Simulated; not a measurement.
# The 2H-WS2 monolayer under a gate

How does the 2H-WS2 monolayer take up charge from its gate?

Calculated with an electronic-structure code; plane-wave DFT, PBE-D3(BJ), built-in PAW.

## (1) Set-up

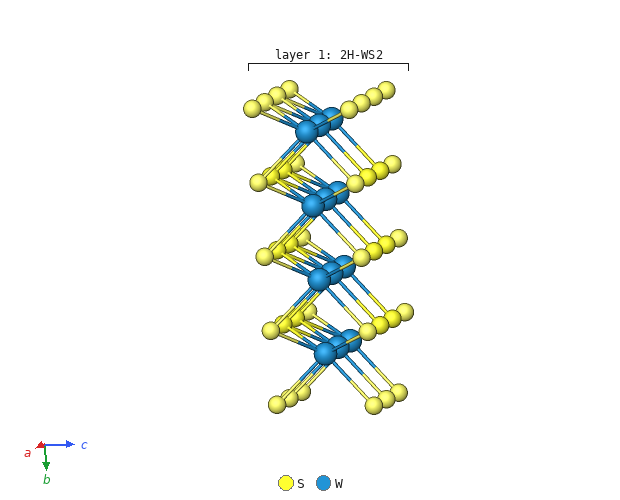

The starting structure, seen from the side, with the c axis across the page (sulfur yellow, tungsten blue). 2×3×1 cells are drawn. Some periodic images of atoms are drawn too.

The cell holds 3 atoms: 2 S and 1 W. Its edges and angles: a = 3.180 Å, b = 3.180 Å, c = 37.976 Å, α = 90.0°, β = 90.0°, γ = 120.0°. Vacuum lies along c.

## (2) Relaxing the slab

The starting cell is a guess, so the in-plane lattice and the atoms are relaxed first, with the slab cut off from its images along the normal.

input.yaml reads:

```yaml
crystal:
  lattice:
    - [3.18, 0.0, 0.0]
    - [-1.59, 2.753960784, 0.0]
    - [0.0, 0.0, 37.9756202327]
  atoms:
    - { symbol: S, position: [0.3333333333, 0.6666666667, 0.4542387957] }
    - { symbol: W, position: [0.0, 0.0, 0.5] }
    - { symbol: S, position: [0.3333333333, 0.6666666667, 0.5457612043] }
  periodic: [true, true, false]
kpoints:
  mp_grid: { grid: [12, 12, 1] }
hamiltonian:
  xc: pbe
  dispersion: d3bj
scf:
  occupations: { method: fermi_dirac, width: 0.05 }
  convergence: { dr2_threshold: 1.0e-09 }
relax:
  f_tol: 0.004
  max_steps: 90
  cell: {}
output:
  write_potential: true
  write_density: true
  volumetric_format: npy
```

Launch:

```bash
> dft run input.yaml --threads 4 --pin off --max-ram 6144MiB --backend cpu --events-out ev --progress --plain --runs-dir out
```

Numbers of over 12 decimals in the logs are rounded to 6 here.

Output:

```text
Warning: relax.cell: scf.convergence.dr2_threshold = 1e-9 eV is looser than the 1.65205205769e-10 eV advised for a relaxation that steers and ends on the stress (1e-10 eV for each atom of the cell: 3, times the square of relax.cell.stress_2d_tol = 0.05 N/m over 13.5 Å (the atoms' height at the walk's start and 5 Å past either face), 3.710e-2 GPa, over a crystal's default 0.05). What an SCF threshold leaves in a stress goes as its square root, and in the free energy as the threshold itself, and one threshold admits the most on a small cell: [figures from the program's tests cut] Set scf.convergence.dr2_threshold to 1.65205205769e-10 eV or tighter. [rest of the remark cut]
Engine: dft, aarch64-unknown-linux-gnu
Pseudopotentials: kind: paw
Pseudopotential: S, paw, valence charge 6, recommended cutoff 420 eV (normal), S.paw
Pseudopotential: W, paw, valence charge 14, recommended cutoff 420 eV (normal), W.paw
Functional definition: PBE
  parameter kappa = 0.804
  parameter beta = 0.066725
  exchange = pbe_x(kappa = kappa, mu = beta*pi^2/3)
  correlation = pbe_c(beta = beta)
Crystal: 3 atoms, lattice volume = 332.575 Å³
Basis set: ecut = 420 eV, 6523 PW (Γ), exchange–correlation on 48×48×512 points (8 copies of the dense FFT grid, shifted against one another)
Bands: 17, of which v1, the nominal top of the filled ones, is band 13 counted from 1 (12 counted from 0)
Symmetry: 12 space group operations
Space group: P-6m2 (ITA 187), of the structure as read, at distance tolerance 6.9e-5 Å
k-points: 19 of 144 (time reversal used)
Non-local potential: S, projectors of the file, l = 0: 2, l = 1: 2, l = 2: 2
Non-local potential: W, projectors of the file, l = 0: 3, l = 1: 2, l = 2: 2, l = 3: 1
PAW form: soft (Blöchl's): semilocal exchange-correlation on the pseudo side does not see the compensation charge
PAW one-centre angular grid: S, 110 points (default); XC on 64 Gauss nodes
PAW one-centre angular grid: W, 590 points (default); XC on 64 Gauss nodes
Initial density: superposition of atomic densities (neutral atoms: chi_scale 0, normalization atom), corrected by the library's trained network
Initial wavefunctions: pseudopotential atomic-orbital guess
Functional: x = pbe(κ = 0.804, μ = 0.219515), c = pbe(β = 0.066725)
SCF iter   1: F=—  HF=-12191.857137 eV  |F-HF|=—  |Δ(HF+E_count)|=         —  Δρ=2.09e-3  dr2=5.16e-3  ethr=1.77e-3  ⟨swp⟩=14.2  Hψ=3077  notcnv=0
preconditioner: auto → Resta (q_TF=auto, 1.784 Å⁻¹)  ε∞=2.2  [insulator: Δε(μ)=1.417 eV  Ē_g=7.998 eV  σ=0.050 eV  W_gap=1.00  n_scr=20 (ndim 8)  ℏωp=8.6 eV  f_vac=0.802  D(μ)=0.00/eV (n_scr^D=0)  ε∞_Penn≈2.2  vacuum switching on, ρ_ref=4.6e-3 e/Å³]
SCF iter   2: F=—  HF=-12191.863564 eV  |F-HF|=—  |Δ(HF+E_count)|=   6.43e-3  Δρ=1.13e-3  dr2=1.61e-3  ethr=1.99e-5  ⟨swp⟩=3.4  Hψ=1000  notcnv=0
SCF iter   3: F=—  HF=-12191.867110 eV  |F-HF|=—  |Δ(HF+E_count)|=   3.55e-3  Δρ=7.27e-4  dr2=6.70e-3  ethr=6.19e-6  ⟨swp⟩=3.8  Hψ=748  notcnv=0  recentre
SCF iter   4: F=—  HF=-12191.866296 eV  |F-HF|=—  |Δ(HF+E_count)|=   8.14e-4  Δρ=6.47e-5  dr2=7.61e-6  ethr=6.19e-6  ⟨swp⟩=2.1  Hψ=465  notcnv=0
SCF iter   5: F=—  HF=-12191.866284 eV  |F-HF|=—  |Δ(HF+E_count)|=   1.18e-5  Δρ=2.05e-5  dr2=1.02e-6  ethr=2.93e-8  ⟨swp⟩=4.4  Hψ=883  notcnv=0
SCF iter   6: F=—  HF=-12191.866285 eV  |F-HF|=—  |Δ(HF+E_count)|=   8.69e-7  Δρ=3.77e-6  dr2=9.56e-8  ethr=3.93e-9  ⟨swp⟩=3.3  Hψ=678  notcnv=0
SCF iter   7: F=—  HF=-12191.866285 eV  |F-HF|=—  |Δ(HF+E_count)|=   1.19e-7  Δρ=1.14e-6  dr2=5.89e-9  ethr=3.68e-10  ⟨swp⟩=3.1  Hψ=634  notcnv=0
SCF iter   8: F=-12191.866285 eV  HF=-12191.866285 eV  |F-HF|=3.74e-9  |Δ(HF+E_count)|=  3.47e-10  Δρ=3.65e-7  dr2=6.97e-10  ethr=3.85e-12  ⟨swp⟩=13.8  Hψ=2974  notcnv=0
SCF 1 converged in 8 iterations: F = -12191.866285 eV  dr2 = 6.97e-10
  greatest PAW one-centre occupation: 1.000 electrons in one spin orbital (limit 2), on the W atom at site 1 (counted from 0), in its partial waves of l = 0
relax step   1: F+E_penalty+E_count = -12191.86628501 eV  Δ(F+E_penalty+E_count) = +0.000e0 eV  max|allowed force component| = 2.673e0 eV/Å  Δτ_max = 0.0000 Å  P = -6.287 N/m  Ω = 332.575 Å³  fix = [c, alpha, beta]  reactions: c -0.000 N/m  (8 SCF iters, accepted)
Crystal: 3 atoms, lattice volume = 330.746 Å³
Basis set: ecut = 420 eV, 6451 PW (Γ), exchange–correlation on 48×48×512 points (8 copies of the dense FFT grid, shifted against one another)
Initial density: handed on by an earlier stage of this run
Initial wavefunctions: those handed on with the density
iter 1 solved again at ethr=9.47e-4 eV; its pass at ethr=3.10e-3 eV (dr2=2.46e-1 eV) is discarded
SCF iter   1: F=—  HF=-12192.392236 eV  |F-HF|=—  |Δ(HF+E_count)|=         —  Δρ=6.86e-3  dr2=2.56e-1  ethr=9.47e-4  ⟨swp⟩=1.8  Hψ=3440  notcnv=0
preconditioner: auto → Resta (q_TF=auto, 1.786 Å⁻¹)  ε∞=2.0  [insulator: Δε(μ)=1.633 eV  Ē_g=8.783 eV  σ=0.050 eV  W_gap=1.00  n_scr=20 (ndim 8)  ℏωp=8.7 eV  f_vac=0.815  D(μ)=0.00/eV (n_scr^D=0)  ε∞_Penn≈2.0  vacuum switching on, ρ_ref=5.6e-3 e/Å³]
SCF iter   2: F=—  HF=-12192.368680 eV  |F-HF|=—  |Δ(HF+E_count)|=   2.36e-2  Δρ=4.26e-3  dr2=1.63e-1  ethr=9.47e-4  ⟨swp⟩=3.8  Hψ=718  notcnv=0
SCF iter   3: F=—  HF=-12192.342432 eV  |F-HF|=—  |Δ(HF+E_count)|=   2.62e-2  Δρ=2.10e-3  dr2=1.25e-2  ethr=6.27e-4  ⟨swp⟩=3.1  Hψ=685  notcnv=0
SCF iter   4: F=—  HF=-12192.340157 eV  |F-HF|=—  |Δ(HF+E_count)|=   2.27e-3  Δρ=4.38e-4  dr2=6.14e-4  ethr=4.80e-5  ⟨swp⟩=3.3  Hψ=668  notcnv=0
SCF iter   5: F=—  HF=-12192.340125 eV  |F-HF|=—  |Δ(HF+E_count)|=   3.19e-5  Δρ=1.31e-4  dr2=7.05e-5  ethr=2.36e-6  ⟨swp⟩=3.4  Hψ=694  notcnv=0
SCF iter   6: F=—  HF=-12192.340077 eV  |F-HF|=—  |Δ(HF+E_count)|=   4.87e-5  Δρ=3.39e-5  dr2=5.43e-6  ethr=2.71e-7  ⟨swp⟩=3.5  Hψ=718  notcnv=0
SCF iter   7: F=—  HF=-12192.340067 eV  |F-HF|=—  |Δ(HF+E_count)|=   9.35e-6  Δρ=6.35e-6  dr2=1.14e-7  ethr=2.09e-8  ⟨swp⟩=3.2  Hψ=665  notcnv=0
SCF iter   8: F=—  HF=-12192.340071 eV  |F-HF|=—  |Δ(HF+E_count)|=   4.12e-6  Δρ=1.22e-6  dr2=5.00e-9  ethr=4.39e-10  ⟨swp⟩=4.2  Hψ=808  notcnv=0
SCF iter   9: F=-12192.340071 eV  HF=-12192.340071 eV  |F-HF|=7.42e-10  |Δ(HF+E_count)|=  8.09e-10  Δρ=1.97e-7  dr2=1.20e-10  ethr=3.85e-12  ⟨swp⟩=14.1  Hψ=2966  notcnv=0
SCF 2 converged in 9 iterations: F = -12192.340071 eV  dr2 = 1.20e-10
relax step   2: F+E_penalty+E_count = -12192.34007130 eV  Δ(F+E_penalty+E_count) = -4.738e-1 eV  max|allowed force component| = 5.970e-1 eV/Å  Δτ_max = 0.1949 Å  P = +0.572 N/m  Ω = 330.746 Å³  energy of the carried Pulay correction = +4.442e-5 eV  fix = [c, alpha, beta]  reactions: c +0.000 N/m  (9 SCF iters, accepted)
Crystal: 3 atoms, lattice volume = 328.343 Å³
Basis set: ecut = 420 eV, 6343 PW (Γ), exchange–correlation on 48×48×512 points (8 copies of the dense FFT grid, shifted against one another)
iter 1 solved again at ethr=2.68e-5 eV; its pass at ethr=3.10e-3 eV (dr2=6.98e-3 eV) is discarded
SCF iter   1: F=—  HF=-12192.359171 eV  |F-HF|=—  |Δ(HF+E_count)|=         —  Δρ=1.35e-3  dr2=6.43e-3  ethr=2.68e-5  ⟨swp⟩=3.2  Hψ=3259  notcnv=0
preconditioner: auto → Resta (q_TF=auto, 1.788 Å⁻¹)  ε∞=2.0  [insulator: Δε(μ)=1.955 eV  Ē_g=8.758 eV  σ=0.050 eV  W_gap=1.00  n_scr=20 (ndim 8)  ℏωp=8.7 eV  f_vac=0.810  D(μ)=0.00/eV (n_scr^D=0)  ε∞_Penn≈2.0  vacuum switching on, ρ_ref=5.6e-3 e/Å³]
SCF iter   2: F=—  HF=-12192.358307 eV  |F-HF|=—  |Δ(HF+E_count)|=   8.64e-4  Δρ=6.89e-4  dr2=3.61e-3  ethr=2.47e-5  ⟨swp⟩=2.6  Hψ=594  notcnv=0
SCF iter   3: F=—  HF=-12192.357812 eV  |F-HF|=—  |Δ(HF+E_count)|=   4.95e-4  Δρ=4.65e-4  dr2=9.12e-4  ethr=1.39e-5  ⟨swp⟩=2.9  Hψ=570  notcnv=0
SCF iter   4: F=—  HF=-12192.357694 eV  |F-HF|=—  |Δ(HF+E_count)|=   1.17e-4  Δρ=2.24e-4  dr2=2.07e-4  ethr=3.51e-6  ⟨swp⟩=2.1  Hψ=463  notcnv=0
SCF iter   5: F=—  HF=-12192.357671 eV  |F-HF|=—  |Δ(HF+E_count)|=   2.38e-5  Δρ=4.30e-5  dr2=4.81e-6  ethr=7.95e-7  ⟨swp⟩=3.4  Hψ=568  notcnv=0
SCF iter   6: F=—  HF=-12192.357639 eV  |F-HF|=—  |Δ(HF+E_count)|=   3.15e-5  Δρ=1.32e-5  dr2=1.14e-6  ethr=1.85e-8  ⟨swp⟩=3.8  Hψ=776  notcnv=0
SCF iter   7: F=—  HF=-12192.357643 eV  |F-HF|=—  |Δ(HF+E_count)|=   4.33e-6  Δρ=1.82e-6  dr2=1.29e-8  ethr=4.38e-9  ⟨swp⟩=3.2  Hψ=569  notcnv=0
SCF iter   8: F=—  HF=-12192.357643 eV  |F-HF|=—  |Δ(HF+E_count)|=   3.00e-9  Δρ=5.01e-7  dr2=2.16e-9  ethr=4.96e-11  ⟨swp⟩=4.3  Hψ=854  notcnv=0
SCF iter   9: F=-12192.357643 eV  HF=-12192.357643 eV  |F-HF|=1.53e-10  |Δ(HF+E_count)|=  4.95e-10  Δρ=1.93e-7  dr2=2.39e-10  ethr=3.85e-12  ⟨swp⟩=13.6  Hψ=2757  notcnv=0
SCF 3 converged in 9 iterations: F = -12192.357643 eV  dr2 = 2.39e-10
relax step   3: F+E_penalty+E_count = -12192.35764347 eV  Δ(F+E_penalty+E_count) = -1.757e-2 eV  max|allowed force component| = 1.366e-1 eV/Å  Δτ_max = 0.0400 Å  P = -0.305 N/m  Ω = 328.343 Å³  energy of the carried Pulay correction = +1.032e-4 eV  fix = [c, alpha, beta]  reactions: c -0.000 N/m  (9 SCF iters, accepted)
[...]
relax step   4: F+E_penalty+E_count = -12192.35859430 eV  Δ(F+E_penalty+E_count) = -9.508e-4 eV  max|allowed force component| = 4.600e-3 eV/Å  Δτ_max = 0.0065 Å  P = -0.005 N/m  Ω = 328.256 Å³  energy of the carried Pulay correction = +1.053e-4 eV  fix = [c, alpha, beta]  reactions: c -0.000 N/m  (7 SCF iters, accepted)
[...]
relax step   5: F+E_penalty+E_count = -12192.35859497 eV  Δ(F+E_penalty+E_count) = -6.723e-7 eV  max|allowed force component| = 4.391e-5 eV/Å  Δτ_max = 0.0003 Å  P = -0.000 N/m  Ω = 328.275 Å³  energy of the carried Pulay correction = +1.048e-4 eV  fix = [c, alpha, beta]  reactions: c -0.000 N/m  (5 SCF iters, accepted)
Initial wavefunctions: pseudopotential atomic-orbital guess (no wavefunctions were taken with the density)
iter 1 solved again at ethr=1.55e-7 eV; its pass at ethr=3.10e-3 eV (dr2=4.02e-5 eV) is discarded
SCF iter   1: F=—  HF=-12192.358518 eV  |F-HF|=—  |Δ(HF+E_count)|=         —  Δρ=8.54e-6  dr2=3.47e-8  ethr=1.55e-7  ⟨swp⟩=6.8  Hψ=5147  notcnv=0
SCF iter   2: F=—  HF=-12192.358480 eV  |F-HF|=—  |Δ(HF+E_count)|=   3.82e-5  Δρ=4.31e-6  dr2=9.93e-9  ethr=1.34e-10  ⟨swp⟩=5.2  Hψ=1065  notcnv=0
SCF iter   3: F=—  HF=-12192.358480 eV  |F-HF|=—  |Δ(HF+E_count)|=   8.01e-9  Δρ=1.49e-6  dr2=2.25e-8  ethr=3.82e-11  ⟨swp⟩=3.0  Hψ=664  notcnv=0
SCF iter   4: F=-12192.358480 eV  HF=-12192.358480 eV  |F-HF|=6.24e-10  |Δ(HF+E_count)|=   3.38e-9  Δρ=2.88e-7  dr2=6.87e-11  ethr=3.85e-12  ⟨swp⟩=15.6  Hψ=3588  notcnv=0
SCF 6 converged in 4 iterations: F = -12192.358480 eV  dr2 = 6.87e-11
relax step   6: F+E_penalty+E_count = -12192.35848004 eV  Δ(F+E_penalty+E_count) = +1.149e-4 eV  max|allowed force component| = 9.060e-5 eV/Å  Δτ_max = 0.0000 Å  P = +0.002 N/m  Ω = 328.275 Å³  fix = [c, alpha, beta]  reactions: c +0.000 N/m  stress off target by 1.94e-3 N/m on what of the cell is left free  SCF on the basis re-selected at this cell (its energy is not comparable with the rows above)  (4 SCF iters)
basis re-selected at this cell: Δ(F+E_penalty+E_count) = +1.149e-4 eV, ΔP = +0.002 N/m vs the last step (what re-selecting the basis moved, of the pressure what is left beyond the Pulay correction that the steps carried, after the strain that the cell walked since its last selection, with what the two solves' SCF thresholds leave and, on support functions, any second-order correction that the steps lacked; it is no m [...]
WARN: The output density's exchange-correlation potential varies sharply where the density is thin. Do not read a vacuum level from v_tot or v_xc, or from such a field of the output density. On a cell that repeats whose density bears no net charge and no dipole along the vacuum's axis use v_es (v_loc + v_h of the components); under efield.dipole_correction with no amplitude use v_es + v_field, which holds any externa [...]
SCF converged after 4 iterations
Free energy (F): -12192.358480 eV
Harris-Foulkes:  -12192.358480 eV  (|F-HF|=6.24e-10)
Internal energy: -12192.358480 eV  (E = F + TS)
E sigma→0 (E₀):  -12192.358480 eV
Fermi energy:    -4.737074 eV
--- Per-component energies (eV) ---
  E_band       = -622.085600
  E_kinetic    = 666.304665
  E_local      = -58578.152675  (includes V_loc(G=0)·N_el)
  E_nonlocal   = 57.290710
  E_hartree    = 28891.262410
  E_xc         = -462.122198
  E_vxc        = -414.961085  (∫ρ·V_xc dr)
  E_paw        = -9763.128049  (= ΣΔE_a)
  E_vpaw       = -135.091825  (= ΣTr[D̂ρ^β])
  E_aug_tail   = -0.000062  (compensation charges beyond the density's cutoff)
  E_ewald      = 26997.116358
  E_disp       = -0.929638  (pairwise vdW)
  E_smearing   = -0.000000  (= −TS)
  E_closure    = 0.000000  (closes the sum)
  Σ components = -12192.358480   (vs F -12192.358480, Δ=0.00e0)
--- Forces (eV/Å), atoms counted from 1 ---
  atom   1  S     -0.00000000    -0.00000000    -0.00009060
  atom   2  W      0.00000000     0.00000000    -0.00000000
  atom   3  S      0.00000000    -0.00000000     0.00009060
  max |Σ_I F_I| component: 2.54e-17 eV/Å
--- 2D stress c σ (N/m, compression-positive) ---
        0.001944       0.000000       0.000000
       -0.000000       0.001944       0.000000
        0.000000       0.000000       0.000000
  P = ½ c Tr σ = 0.0019 N/m
--- Band table (eV; the first three rows and the last of 19) ---
  k-point 0: bands = [... 9 lower, -7.8800, -7.2533, -7.2533, -5.8191, -2.7468, -2.7468, -2.6149, -2.6149]
  k-point 1: bands = [... 9 lower, -8.2501, -7.4381, -7.0917, -5.8682, -2.9120, -2.8493, -2.7190, -2.5305]
  k-point 2: bands = [... 9 lower, -8.0680, -7.8681, -7.1090, -6.1103, -3.3440, -2.9422, -2.8380, -2.0373]
  k-point 18: bands = [... 9 lower, -9.5819, -8.9744, -8.1156, -5.6865, -3.7663, -2.3938, -1.6156, -0.0475]
--- Relaxed structure (5 steps of the walk, 5 accepted, 1 SCFs on fresh bases) ---
  F+E_penalty+E_count = -12192.35848004 eV   max|allowed force component| = 9.060e-5 eV/Å   (the final SCF, on the basis selected at the relaxed cell)
  cell:  # Å, volume = 328.2751 Å³
    - [3.159375, 7.632702488640625e-19, 0]
    - [-1.579688, 2.736099, 0]
    - [0, 0, 37.9756202327]
  atoms:
    - { symbol: S, position: [0.333333, 0.666667, 0.458498] }
    - { symbol: W, position: [0, -2.8783559898885975e-17, 0.5] }
    - { symbol: S, position: [0.333333, 0.666667, 0.541502] }
```

Elapsed: 14 s, on 4 threads of Arm Neoverse V2, shared host; peak memory 0.59 GiB; 52 s of CPU time.

Step by step:

| step | energy less that of the first step (eV) | largest force component (eV/Å) | volume (Å³) |
| --- | --- | --- | --- |
| 1 | 0.0000 | 2.6732 | 332.58 |
| 2 | -0.4738 | 0.5970 | 330.75 |
| 3 | -0.4914 | 0.1366 | 328.34 |
| 4 | -0.4923 | 0.0046 | 328.26 |
| 5 | -0.4923 | 0.0000 | 328.28 |
| 6* | -0.4922 | 0.0001 | 328.28 |

Relaxation steps marked * repeat the geometry before them on a plane-wave basis chosen anew for their cell, so energy and pressure can jump there.

Forces are held to the 12 operations that the run works with; a distortion that breaks them can't arise in this run.

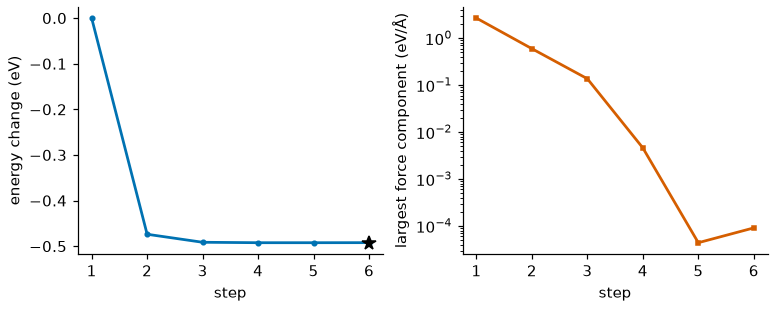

Energy and largest force along the relaxation. Stars mark steps on a basis chosen anew.

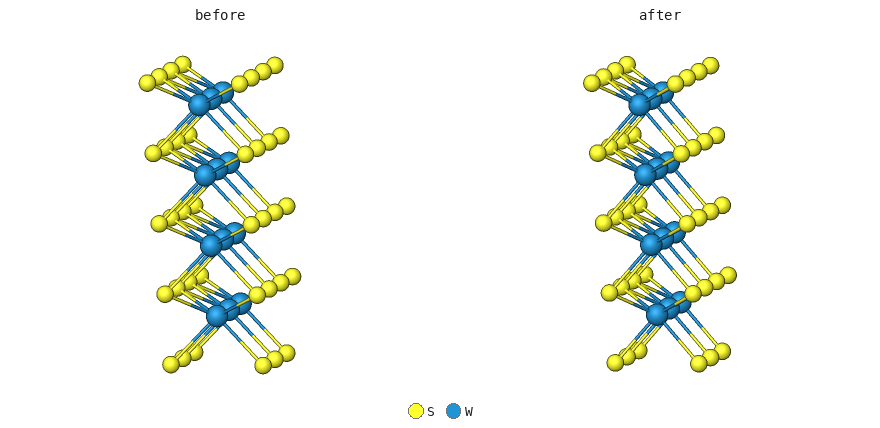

The structure before and after the relaxation, drawn at the same scale.

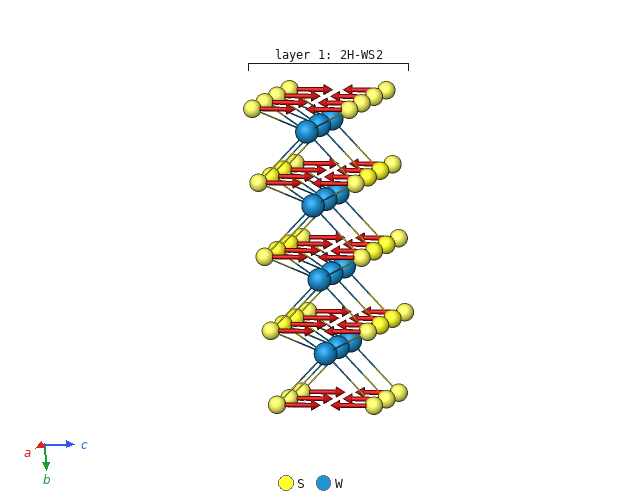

Displacements in the relaxation, exaggerated, measured against the changing cell; the longest in the cell stands for 0.16 Å. 2×3×1 cells are drawn. Some periodic images of atoms are drawn too.

```
cell as run  before  after  change
      a (Å)   3.180  3.159  -0.6 %
      b (Å)   3.180  3.159  -0.6 %
```

The atoms that moved most (Å, along periodic axes as changes of fractional coordinates times the final cell, across vacuum about the mean position):

```csv
atom,dx,dy,dz,length
S1,0.000,0.000,0.162,0.162
S3,0.000,0.000,-0.162,0.162
```

Final coordinates:

```xyz
3
Lattice="3.1594 0.0000 0.0000 -1.5797 2.7361 0.0000 0.0000 0.0000 37.9756" Properties=species:S:1:pos:R:3
S     0.0000    1.8241   17.4117
W     0.0000    0.0000   18.9878
S     0.0000    1.8241   20.5639
```

Numbers from this step:

| Property | Result |
| --- | --- |
| gap on the k-mesh | 1.920 eV |

The lattice constant a goes from 3.180 to 3.159 Å.

(Part 1 of 3 ends here.)

[Logs are printed without paths, hosts, clocks, repeated set-up lines and the standing remarks that a program may print on its own settings, such as how far it seeks lower states.]

[Hosts, paths, dates, database ids (printed as entryN), source tags and the programs' standing remarks are cut or masked in the printed files.]

[Maps of the electrostatic potential energy from the program leave out the sawtooth potential of an applied field or a dipole correction, so their vacuum need not be flat; planar profiles and work functions include it.]
